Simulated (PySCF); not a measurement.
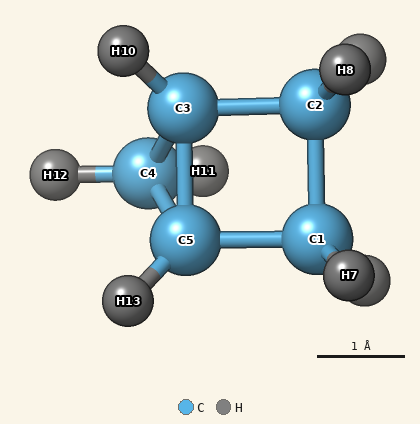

The input geometry of run 1 (ball-and-stick view, seen at a tilt; atoms are numbered from 1 in the order of the input). Bond lengths as drawn: C–C 1.50 to 1.55 Å and C–H 1.09 to 1.10 Å.

**C5H8: one change and its effect**

System: C5H8, SMILES C1C[C@H]2C[C@@H]12.
Method of run 1: TDDFT HF/def2-SVPD, vertical, gas phase, core orbitals frozen in the response (PySCF 2.14.0).

The geometry comes from this level: PBE0-D3(BJ)/def2-SVP. Text and figures count atoms from 1; the logs count them from 0 in places.

## Input file, run 1
```
{"job": {"kind": "uv", "xc": "HF", "basis": "def2-SVPD", "ip": true}, "charge": 0, "multiplicity": 1}
C     -0.935052    -0.572045    -0.590976
C     -0.991631     0.674805     0.333954
C      0.519593     0.825668     0.196784
C      1.204893    -0.424516     0.647099
C      0.575159    -0.396798    -0.708741
H     -1.276845    -1.530095    -0.164875
H     -1.463078    -0.407350    -1.540921
H     -1.550714     1.504118    -0.122050
H     -1.368559     0.523245     1.359241
H      1.057658     1.772678     0.102053
H      0.767809    -1.036228     1.446617
H      2.297386    -0.384365     0.659480
H      1.163379    -0.549122    -1.617663
```

The first line tells a small driver script what to run in PySCF; the rest is the geometry in Å.

Command:
```bash
OMP_NUM_THREADS=1 python <driver script> task.json out
```

Hardware: 1 CPU thread, shared host.

## Output (run 1)
```
final grid: 99016 points
cycle   1  E = -193.7380644594  dE =  1.395e+00  |g| = 3.786e-01  |ddm| = 4.966e+00
cycle   2  E = -193.7892761865  dE = -5.121e-02  |g| = 1.186e-01  |ddm| = 9.906e-01
cycle   3  E = -193.7933000212  dE = -4.024e-03  |g| = 5.427e-02  |ddm| = 3.924e-01
cycle   4  E = -193.7941390447  dE = -8.390e-04  |g| = 4.888e-03  |ddm| = 1.229e-01
cycle   5  E = -193.7941475841  dE = -8.539e-06  |g| = 1.135e-03  |ddm| = 2.180e-02
cycle   6  E = -193.7941482080  dE = -6.240e-07  |g| = 3.468e-04  |ddm| = 6.144e-03
cycle   7  E = -193.7941482588  dE = -5.080e-08  |g| = 9.094e-05  |ddm| = 1.915e-03
cycle   8  E = -193.7941482646  dE = -5.724e-09  |g| = 2.132e-05  |ddm| = 7.280e-04
cycle   9  E = -193.7941482648  dE = -2.635e-10  |g| = 4.834e-06  |ddm| = 1.924e-04
converged SCF energy = -193.7941482648

Static polarisability (au): isotropic 52.476, principal 48.790 52.669 55.971

Singlet excitations
state   eV       nm        f      main configurations
  1   8.2879    149.6   0.00166   H->L 0.71, H->L+3 0.23
  2   8.6044    144.1   0.01327   H->L+1 0.82
  3   9.0592    136.9   0.09400   H->L+3 0.50, H->L+2 0.22, H->L 0.16
  4   9.1180    136.0   0.00009   H-1->L 0.76
  5   9.1923    134.9   0.02150   H->L+2 0.66, H->L+3 0.15
  6   9.5588    129.7   0.02100   H-1->L+1 0.77
  7   9.6384    128.6   0.00345   H-1->L+3 0.50, H-1->L+2 0.36
  8   9.7864    126.7   0.00026   H-1->L+2 0.40, H-1->L+3 0.19, H->L+4 0.14
  9  10.0478    123.4   0.00539   H->L+5 0.50, H->L+6 0.24
 10  10.1476    122.2   0.07153   H->L+4 0.64, H-1->L+3 0.09

Triplet excitations (Tamm-Dancoff, eV): 7.8054 8.0784 8.6552 8.7756
Vertical ionisation energy (delta-SCF) = 8.6068 eV
```

For run 2 the input was changed thus:
```diff
-"xc": "HF"
+"xc": "LC-wPBE"
```

How does run 2 compare with run 1?

The total energies belong to different methods, so their difference says nothing on which is more stable or more accurate. The HOMO goes from −10.25 to −10.11 eV. The LUMO goes from 2.93 to 2.67 eV. The lowest excitation goes from 8.29 to 8.04 eV. The strongest computed line goes from 9.06 to 8.76 eV (the strongest in each run, whichever transition that is). The method changes from HF to LC-wPBE. The SCF takes 11 iterations against 9.

## Output (run 2)
```
coarse grid: 10392 points
cycle   1  E = -194.9867080703  dE =  1.073e+00  |g| = 1.942e-01  |ddm| = 4.947e+00
cycle   2  E = -195.0013539856  dE = -1.465e-02  |g| = 5.341e-02  |ddm| = 6.353e-01
cycle   3  E = -195.0021280548  dE = -7.741e-04  |g| = 3.376e-02  |ddm| = 1.769e-01
cycle   4  E = -195.0024177453  dE = -2.897e-04  |g| = 2.595e-03  |ddm| = 5.792e-02
cycle   5  E = -195.0024205176  dE = -2.772e-06  |g| = 8.050e-04  |ddm| = 1.147e-02
final grid: 99016 points
cycle   6  E = -195.0393230219  dE = -2.378e-05  |g| = 3.975e-03  |ddm| = 7.128e-02
cycle   7  E = -195.0393247520  dE = -1.730e-06  |g| = 3.179e-03  |ddm| = 1.430e-02
cycle   8  E = -195.0393272264  dE = -2.474e-06  |g| = 1.587e-04  |ddm| = 4.627e-03
cycle   9  E = -195.0393272366  dE = -1.018e-08  |g| = 7.626e-05  |ddm| = 9.406e-04
cycle  10  E = -195.0393272383  dE = -1.664e-09  |g| = 1.972e-05  |ddm| = 2.369e-04
cycle  11  E = -195.0393272384  dE = -1.725e-10  |g| = 5.126e-06  |ddm| = 9.706e-05
converged SCF energy = -195.0393272384

Static polarisability (au): isotropic 53.079, principal 49.393 53.034 56.810

Singlet excitations
state   eV       nm        f      main configurations
  1   8.0359    154.3   0.00145   H->L 0.79, H->L+3 0.16
  2   8.4212    147.2   0.00800   H->L+1 0.84
  3   8.7405    141.9   0.00036   H-1->L 0.79
  4   8.7560    141.6   0.08172   H->L+3 0.65, H->L 0.12, H->L+2 0.08
  5   8.8676    139.8   0.01139   H->L+2 0.79
  6   9.1307    135.8   0.01697   H-1->L+1 0.76
  7   9.2700    133.7   0.00072   H-1->L+3 0.60, H-1->L+2 0.28
  8   9.3829    132.1   0.00031   H-1->L+2 0.51, H-1->L+3 0.21
  9   9.5327    130.1   0.00062   H->L+5 0.59, H->L+6 0.23
 10   9.7624    127.0   0.01927   H->L+7 0.34, H->L+4 0.24, H->L+9 0.12

Triplet excitations (Tamm-Dancoff, eV): 7.7673 7.8579 8.4525 8.4581
Vertical ionisation energy (delta-SCF) = 9.6973 eV
```

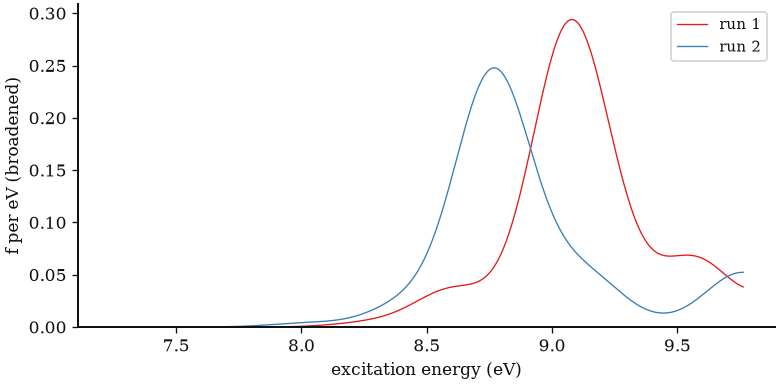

Absorption of the two runs from their computed states, each broadened by a Gaussian of 0.35 eV full width; the range ends where the shorter list of states ends.

## The two runs side by side

```tsv
quantity	run 1	run 2
outcome	converged	converged
total energy (hartree)	−193.794148	−195.039327
HOMO (eV)	−10.25	−10.11
LUMO (eV)	2.93	2.67
dipole moment (D)	0.25	0.25
lowest excitation (eV)	8.29	8.04
SCF iterations	9	11
strongest computed line (eV)	9.06	8.76
basis functions	164	164
wall time (shared host)	17 s	1.9 min
```

Hardware used for the timed runs behind this: one thread of Arm Neoverse N1. The machines were shared with other jobs.
